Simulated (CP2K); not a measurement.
**C2H4BNO2 (SMILES COB(O)C#N) at AM1**

Aim: the energy difference between two shapes of C2H4BNO2 at AM1, from 2 runs. 

Program for the calculation: CP2K 2026.2.

2 further runs of the same task are left out: 2 set aside as unsound or not needed.

## 1. The structure to begin with

C2H4BNO2: 10 atoms, total charge 0, spin state singlet. SMILES: `COB(O)C#N`. Geometry: relaxed at GFN2-xTB. This is one conformer, not always the lowest.

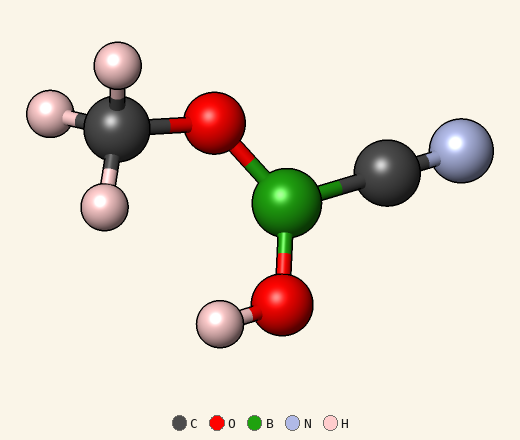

The structure, seen from a chosen angle (carbon dark grey, oxygen red, boron green, nitrogen light blue, hydrogen pink).

## 2. A single-point energy at AM1

molecule.xyz reads:

```xyz
10

C     -1.113950    -0.976670    -0.506100
O     -0.686490     0.238760     0.056990
B      0.584160     0.608020     0.309180
O      1.711100    -0.096740     0.080740
C      0.750740     2.014740     0.936460
N      0.873480     3.055640     1.398360
H     -0.290600    -1.671950    -0.700840
H     -1.626950    -0.761520    -1.446410
H     -1.817800    -1.445590     0.185060
H      1.616310    -0.964680    -0.313440
```

run.inp reads:

```
&GLOBAL
  PROJECT run
  RUN_TYPE ENERGY
  PRINT_LEVEL MEDIUM
&END GLOBAL
&FORCE_EVAL
  METHOD QUICKSTEP
  &DFT
    &QS
      METHOD AM1
      EPS_DEFAULT 1.0E-10
      &SE
        &COULOMB
          CUTOFF [angstrom] 50
          RC_RANGE [angstrom] 0
        &END COULOMB
        &EXCHANGE
          CUTOFF [angstrom] 50
          RC_RANGE [angstrom] 0
        &END EXCHANGE
      &END SE
    &END QS
    &POISSON
      PERIODIC NONE
      POISSON_SOLVER ANALYTIC
    &END POISSON
    &SCF
      SCF_GUESS ATOMIC
      EPS_SCF 1.0E-07
      MAX_SCF 150
      ADDED_MOS 4
      &DIAGONALIZATION
        ALGORITHM STANDARD
      &END DIAGONALIZATION
      &MIXING
        METHOD DIRECT_P_MIXING
        ALPHA 0.4
      &END MIXING
    &END SCF
    &PRINT
      &MOMENTS
        PERIODIC F
        REFERENCE COM
        MAX_MOMENT 1
      &END MOMENTS
      &MO ON
        ENERGIES T
        OCCUPATION_NUMBERS T
        NDIGITS 6
        &EACH
          QS_SCF 0
        &END EACH
        ADD_LAST NUMERIC
      &END MO
      &HIRSHFELD OFF
      &END HIRSHFELD
    &END PRINT
  &END DFT
  &SUBSYS
    &CELL
      ABC 11.5 12.7 10.8
      PERIODIC NONE
    &END CELL
    &TOPOLOGY
      COORD_FILE_NAME molecule.xyz
      COORD_FILE_FORMAT XYZ
      &CENTER_COORDINATES
      &END CENTER_COORDINATES
    &END TOPOLOGY
  &END SUBSYS
&END FORCE_EVAL
```

Run with:

```sh
OMP_NUM_THREADS=1 cp2k.psmp run.inp > run.out
```

The log of the run:

```text
CP2K| version string:                                       CP2K version 2026.2
[...]
 GLOBAL| Method name                                                        CP2K
[...]
 GLOBAL| Run type                                                         ENERGY
[...]
                             - Atoms:                                         10
[...]
                             - Spherical basis functions:                     28
[...]
 Number of electrons:                                                         32
[...]
     1 P_Mix/Diag. 0.40E+00    0.0     0.92236947       -36.2447171784 -3.62E+01
[...]
    18 DIIS/Diag.  0.17E-07    0.0     0.00000004       -45.2113976198 -7.11E-14
  *** SCF run converged in    18 steps ***
  Core-core repulsion energy [eV]:                           2487.07098945714279
  Core Hamiltonian energy [eV]:                             -1987.86814310629234
  Two-electron integral energy [eV]:                        -3458.93508334951366
  Electronic energy [eV]:                                   -3717.33568478104917
  Total energy [eV]:                                        -1230.26469532390615
  Atomic reference energy [eV]:                              1225.34984872236851
  Heat of formation [kcal/mol]:                              -113.33906412103735
[...]
 SE_DIPOLE| Moment [Debye]          0.98584807       4.64642588       2.11012505
 SE_DIPOLE| Derivative [a.u.]       0.00000000       0.00000000       0.00000000
 ENERGY| Total FORCE_EVAL ( QS ) energy [hartree]            -45.211397619804877
[...]
```

Run time: 0.99 s. Hardware: 1 thread of Intel Xeon 6975P-C (Granite Rapids), shared host; peak memory 0.19 GiB.

## 3. The distorted shape at the same level

molecule.xyz reads:

```xyz
10

C     -1.175384    -0.895555    -0.661900
O     -0.628994     0.273063     0.118476
B      0.621169     0.740668     0.380255
O      1.709302    -0.114863     0.139569
C      0.707824     1.960930     0.927664
N      0.834897     3.101344     1.361856
H     -0.215935    -1.631820    -0.814916
H     -1.687298    -0.843450    -1.432990
H     -1.822543    -1.399071     0.230534
H      1.628061    -0.916165    -0.299369
```

qs.inp reads:

```
&GLOBAL
  PROJECT_NAME qs
  RUN_TYPE ENERGY
  PRINT_LEVEL MEDIUM
&END

&FORCE_EVAL
  METHOD QS
  &DFT
    &QS
      METHOD AM1
      EPS_DEFAULT 1.0E-10
      &SE
        &COULOMB
          CUTOFF [angstrom] 50
          RC_RANGE [angstrom] 0
        &END
        &EXCHANGE
          CUTOFF [angstrom] 50
          RC_RANGE [angstrom] 0
        &END
      &END
    &END
    &POISSON
      PERIODIC NONE
      POISSON_SOLVER ANALYTIC
    &END
    &SCF
      SCF_GUESS ATOMIC
      EPS_SCF 1.0E-07
      MAX_SCF 150
      ADDED_MOS 4
      &DIAGONALIZATION
        ALGORITHM STANDARD
      &END
      &MIXING
        METHOD DIRECT_P_MIXING
        ALPHA 0.4
      &END
    &END
    &PRINT
      &MOMENTS
        PERIODIC F
        REFERENCE COM
        MAX_MOMENT 1
      &END
      &MO ON
        ENERGIES T
        OCCUPATION_NUMBERS T
        NDIGITS 6
        &EACH
          QS_SCF 0
        &END
        ADD_LAST NUMERIC
      &END
      &HIRSHFELD OFF
      &END
    &END
  &END
  &SUBSYS
    &CELL
      ABC 11.5 12.7 10.8
      PERIODIC NONE
    &END
    &TOPOLOGY
      COORD_FILE_NAME molecule.xyz
      COORD_FILE_FORMAT XYZ
      &CENTER_COORDINATES
      &END
    &END
  &END
&END
```

Run with:

```sh
OMP_NUM_THREADS=1 cp2k.psmp -i qs.inp > qs.out 2>&1
```

The log of the run:

```text
CP2K| version string:                                       CP2K version 2026.2
[...]
 GLOBAL| Method name                                                        CP2K
[...]
 GLOBAL| Run type                                                         ENERGY
[...]
                             - Atoms:                                         10
[...]
                             - Spherical basis functions:                     28
[...]
 Number of electrons:                                                         32
[...]
     1 P_Mix/Diag. 0.40E+00    0.0     0.91027557       -36.3274640477 -3.63E+01
[...]
    21 DIIS/Diag.  0.68E-07    0.0     0.00000008       -45.1032947645  8.53E-14
  *** SCF run converged in    21 steps ***
  Core-core repulsion energy [eV]:                           2478.19202015163546
  Core Hamiltonian energy [eV]:                             -1988.38936187874720
  Two-electron integral energy [eV]:                        -3434.25145061068406
  Electronic energy [eV]:                                   -3705.51508718408923
  Total energy [eV]:                                        -1227.32306703245354
  Atomic reference energy [eV]:                              1225.34984872236851
  Heat of formation [kcal/mol]:                               -45.50349882772819
[...]
 SE_DIPOLE| Moment [Debye]          1.23461592       3.63514457       2.14958223
 SE_DIPOLE| Derivative [a.u.]       0.00000000       0.00000000       0.00000000
 ENERGY| Total FORCE_EVAL ( QS ) energy [hartree]            -45.103294764508753
[...]
```

Run time: 0.97 s. Hardware: 1 thread of Intel Xeon 6975P-C (Granite Rapids), shared host; peak memory 0.18 GiB.

## 4. Outcome

At AM1:

| quantity | value |
| --- | --- |
| first shape: total energy | -45.21140 Eh |
| first shape: dipole moment | 5.20 D |
| first shape: HOMO energy | -12.05 eV |
| first shape: LUMO energy | 1.00 eV |
| first shape: HOMO–LUMO gap | 13.06 eV |
| first shape: heat of formation | -113.3 kcal/mol |
| distorted shape: total energy | -45.10329 Eh |
| distorted shape: dipole moment | 4.40 D |
| distorted shape: HOMO energy | -11.85 eV |
| distorted shape: LUMO energy | 0.31 eV |
| distorted shape: HOMO–LUMO gap | 12.16 eV |
| distorted shape: heat of formation | -45.5 kcal/mol |
| energy change with the atoms displaced | 2.942 eV |

**Reading.** With the atoms displaced the energy rises by 2.94 eV (284 kJ/mol). The first shape isn't relaxed at this level, so the change isn't measured from a minimum.
